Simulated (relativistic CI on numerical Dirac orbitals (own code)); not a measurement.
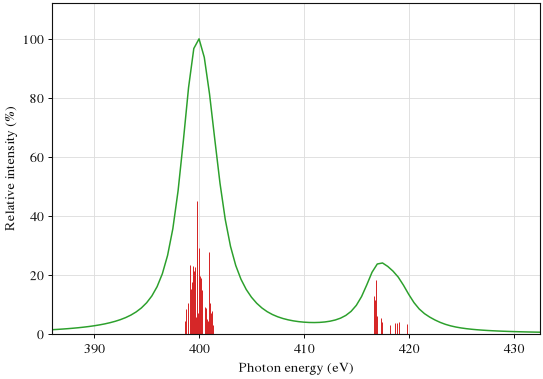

M₂,₃ X-ray absorption of Mo IV (Mo³⁺), [Kr] 4d³, in a field of Td symmetry with 10Dq = −11,200 cm⁻¹. Sticks are the strongest transitions, on a scale of their own. Multiplet model: relativistic Dirac–Coulomb–Breit theory, one configuration a step, Slater integrals scaled by 0.8, 300 K, Voigt broadening (Lorentzian 3 eV, Gaussian 0.4 eV full widths), computed with a radial Dirac CI code.

> Describe the spectrum.

The main maxima lie at 399.9 eV (100) and 417.4 eV (24), heights in % of the largest; the centroid is at 403.8 eV. The lower edge holds 0.79 of the intensity (branching ratio, edges parted at 412 eV), and the core spin-orbit splitting of the orbitals is 17.9 eV. The ground state has S = 1.40.

Limits of the model: free-ion energies, so absolute edge positions are off by a few eV from solids.
